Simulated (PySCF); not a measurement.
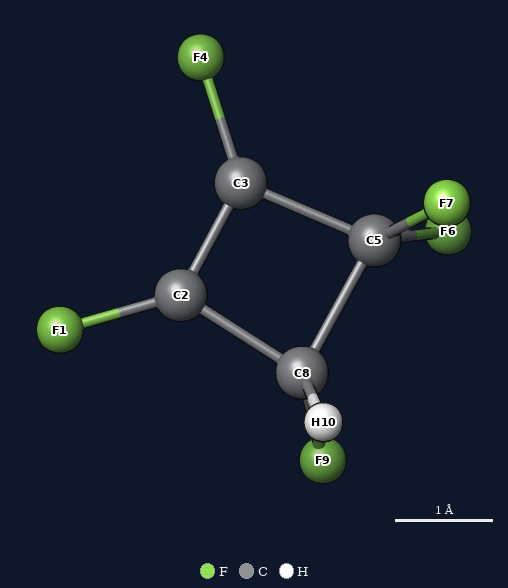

Fig. 1: The structure as given in the input (ball-and-stick view, seen on its broad side; atoms are numbered from 1 in the order of the input).

**Geometry relaxation, with input and output: C4HF5**

The run: geometry relaxation of C4HF5. Method and program: PBE0-D3(BJ)/def2-SVP geometry optimisation, gas phase (PySCF 2.14.0).

It belongs to a series of runs on one base structure; here: constitutional isomer.

**The input**
```
{"job": {"xc": "PBE0", "basis": "def2-SVP", "d3": "d3bj", "grid": 1, "shake": 0.01, "kind": "geom"}, "charge": 0, "multiplicity": 1}
F      0.747130     2.316610     0.093310
C      0.430360     1.056920     0.022310
C      1.119320    -0.061200    -0.150610
F      2.448380    -0.354760    -0.282330
C     -0.081720    -0.959830    -0.052390
F     -0.399640    -1.679480    -1.120100
F     -0.104770    -1.789620     1.018020
C     -0.887440     0.373130     0.148150
F     -1.794210     0.627430    -0.818700
H     -1.426970     0.449850     1.121280
```

The first line tells a small driver script what to run in PySCF; the rest is the geometry in Å.

Launched with:
```bash
OMP_NUM_THREADS=1 python <driver script> task.json out
```

**The program's output**
```
step   0  E = -651.02284581  max force = 0.053542
step   1  E = -651.01895087  max force = 0.039673
step   2  E = -651.02606831  max force = 0.012042
step   3  E = -651.02718536  max force = 0.002015
step   4  E = -651.02722518  max force = 0.002206
step   5  E = -651.02724200  max force = 0.000559
step   6  E = -651.02724578  max force = 0.000211
optimisation converged
```

**Trajectory as extended XYZ (Å, eV, eV/Å), 7 frames, from step=0 to step=6**
```
10
Properties=species:S:1:pos:R:3:forces:R:3 step=0 energy=-17715.23396
F     0.7471    2.3166    0.0933   -0.0708   0.0626   0.0318
C     0.4304    1.0569    0.0223   -0.1523   0.5599   0.0121
C     1.1193   -0.0612   -0.1506    2.7532  -1.4907  -0.3714
F     2.4484   -0.3548   -0.2823   -2.3395   0.5400   0.2622
C    -0.0817   -0.9598   -0.0524    0.3461   0.3216   0.6617
F    -0.3996   -1.6795   -1.1201   -0.1792   0.0487  -0.2293
F    -0.1048   -1.7896    1.0180    0.0269   0.2686  -0.2739
C    -0.8874    0.3731    0.1482   -0.7338  -0.2689   0.5535
F    -1.7942    0.6274   -0.8187   -0.1010   0.0631  -0.4730
H    -1.4270    0.4499    1.1213    0.4504  -0.1046  -0.1738
10
Properties=species:S:1:pos:R:3:forces:R:3 step=1 energy=-17715.12798
F     1.5640    1.9189   -0.0630   -0.1147  -0.4272  -0.0294
C     0.8304    0.8290   -0.0597    0.5327   0.4503  -0.0634
C     1.0570   -0.4955   -0.0966   -2.0401  -1.0495   0.2176
F     1.9039   -1.4728   -0.0720    1.5311   0.4530  -0.1057
C    -0.4040   -0.8159    0.0240   -0.1833   0.5371  -0.1289
F    -0.9792   -1.4446   -1.0125    0.1076   0.0932   0.1110
F    -0.7464   -1.4756    1.1437    0.0394  -0.0989   0.0475
C    -0.6653    0.7092    0.0680   -0.0022  -0.0853  -0.1434
F    -1.4142    1.1696   -0.9665    0.1462   0.0870  -0.0043
H    -1.0970    1.0628    1.0153   -0.0169   0.0404   0.0989
10
Properties=species:S:1:pos:R:3:forces:R:3 step=2 energy=-17715.32165
F     1.5907    1.8731   -0.0673   -0.0725  -0.2757  -0.0117
C     0.8293    0.8086   -0.0608   -0.1018   0.2975  -0.0781
C     1.0223   -0.5163   -0.1007   -0.3085  -0.6192   0.2197
F     2.0029   -1.3735   -0.0735    0.3700   0.2691  -0.1088
C    -0.4341   -0.8296    0.0245   -0.0074   0.1934  -0.0438
F    -1.0133   -1.4573   -1.0075    0.0163   0.1344   0.0809
F    -0.7822   -1.4831    1.1473    0.0035  -0.0303   0.0091
C    -0.6684    0.7077    0.0676    0.0458   0.0149  -0.0984
F    -1.4051    1.1864   -0.9666    0.0846   0.0319  -0.0089
H    -1.0928    1.0691    1.0176   -0.0301  -0.0161   0.0400
10
Properties=species:S:1:pos:R:3:forces:R:3 step=3 energy=-17715.35205
F     1.6099    1.8300   -0.0779   -0.0261   0.0760  -0.0064
C     0.8186    0.7946   -0.0585    0.0253   0.0172  -0.0425
C     1.0154   -0.5298   -0.0881    0.0112  -0.1036   0.0684
F     2.0537   -1.3197   -0.0876    0.0337   0.0155  -0.0352
C    -0.4429   -0.8323    0.0311   -0.0762  -0.0013   0.0278
F    -1.0303   -1.4408   -1.0038   -0.0211   0.0025  -0.0144
F    -0.8038   -1.4871    1.1497   -0.0209  -0.0119   0.0030
C    -0.6734    0.7084    0.0697    0.0874   0.0283   0.0163
F    -1.3939    1.1925   -0.9725    0.0113  -0.0081   0.0017
H    -1.1040    1.0692    1.0188   -0.0246  -0.0146  -0.0189
10
Properties=species:S:1:pos:R:3:forces:R:3 step=4 energy=-17715.35313
F     1.6016    1.8379   -0.0835    0.0176  -0.0154  -0.0107
C     0.8230    0.7926   -0.0581   -0.1074  -0.0337  -0.0113
C     1.0157   -0.5344   -0.0825    0.1135   0.0421   0.0225
F     2.0609   -1.3160   -0.0922   -0.0136  -0.0325  -0.0138
C    -0.4457   -0.8346    0.0340   -0.0317   0.0202   0.0298
F    -1.0359   -1.4354   -1.0039    0.0107  -0.0094  -0.0045
F    -0.8146   -1.4901    1.1499    0.0049   0.0052  -0.0187
C    -0.6677    0.7067    0.0716    0.0264   0.0165   0.0321
F    -1.3849    1.1906   -0.9725   -0.0116   0.0073  -0.0228
H    -1.1031    1.0676    1.0182   -0.0086  -0.0002  -0.0026
10
Properties=species:S:1:pos:R:3:forces:R:3 step=5 energy=-17715.35359
F     1.6016    1.8365   -0.0870    0.0061   0.0056  -0.0082
C     0.8212    0.7926   -0.0580   -0.0104  -0.0247  -0.0058
C     1.0177   -0.5339   -0.0803    0.0213   0.0156   0.0164
F     2.0612   -1.3183   -0.0930   -0.0288   0.0088  -0.0080
C    -0.4452   -0.8334    0.0350    0.0014  -0.0118   0.0209
F    -1.0326   -1.4343   -1.0048    0.0036  -0.0020  -0.0046
F    -0.8151   -1.4913    1.1488   -0.0009   0.0092  -0.0072
C    -0.6686    0.7077    0.0732    0.0157  -0.0068   0.0125
F    -1.3854    1.1909   -0.9720   -0.0087   0.0050  -0.0145
H    -1.1057    1.0685    1.0190    0.0006   0.0011  -0.0015
10
Properties=species:S:1:pos:R:3:forces:R:3 step=6 energy=-17715.35370
F     1.6012    1.8367   -0.0894    0.0008   0.0023  -0.0066
C     0.8209    0.7925   -0.0577    0.0090  -0.0003  -0.0050
C     1.0180   -0.5336   -0.0784   -0.0078   0.0016   0.0092
F     2.0602   -1.3188   -0.0940   -0.0039   0.0003  -0.0028
C    -0.4450   -0.8335    0.0358    0.0084  -0.0064   0.0108
F    -1.0301   -1.4338   -1.0057   -0.0012  -0.0017  -0.0005
F    -0.8164   -1.4921    1.1484   -0.0026   0.0055  -0.0013
C    -0.6685    0.7077    0.0741   -0.0010  -0.0031   0.0012
F    -1.3851    1.1908   -0.9717   -0.0033   0.0006  -0.0049
H    -1.1060    1.0690    1.0195    0.0016   0.0012  -0.0001
```

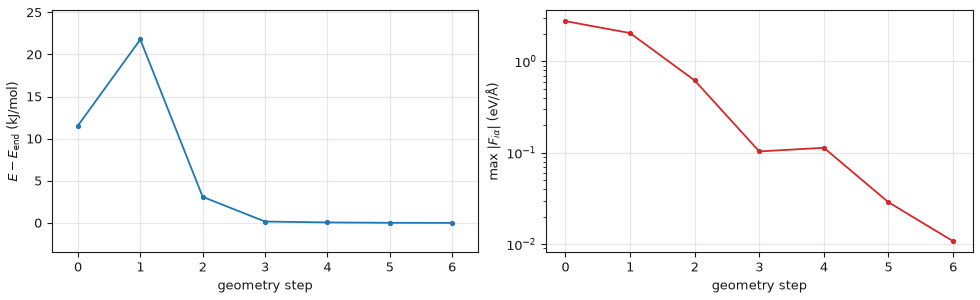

Fig. 2: Progress of the relaxation, step by step (steps are counted from 0).

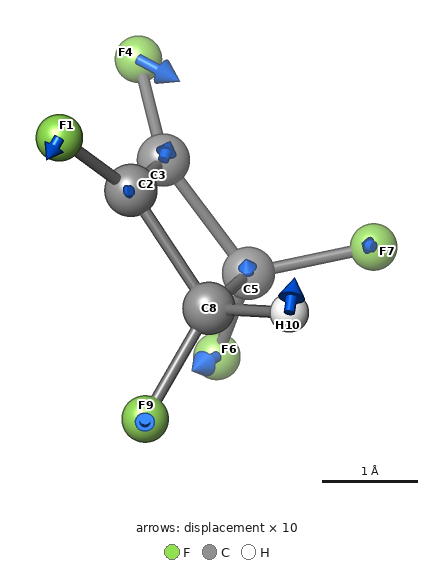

Fig. 3: The starting structure with the displacements as blue arrows, magnified 10 times (ball-and-stick view, seen at a tilt). The two geometries are laid on each other by the best rigid fit. Over 6 geometry steps the energy falls by 11.6 kJ/mol. The largest force component goes from 2.8 to 0.011 eV/Å. F4 moves most after the best rigid fit: 0.055 Å. By element the largest moves are F 0.055 Å, H 0.042 Å, C 0.026 Å. Distances before and after: C3–F4 1.367 → 1.305 Å, C2–C3 1.325 → 1.341 Å, C8–H10 1.115 → 1.103 Å, C5–C8 1.570 → 1.558 Å. Among the angles that change: F9–C8–H10 106.7° → 109.5°, F6–C5–C8 116.1° → 113.6°. (Atoms are counted from 1 in the order of the input.)

**Key numbers**

| quantity | value |
| --- | --- |
| outcome | converged |
| total energy | −651.027246 hartree |
| dipole moment | 1.53 D |
| point group | C1 |
| hardware | 1 CPU thread, shared host |
| wall time | 52 s |
| peak memory | 0.51 GiB |

Hardware: one thread of Arm Neoverse V1. The machine was shared with other jobs.
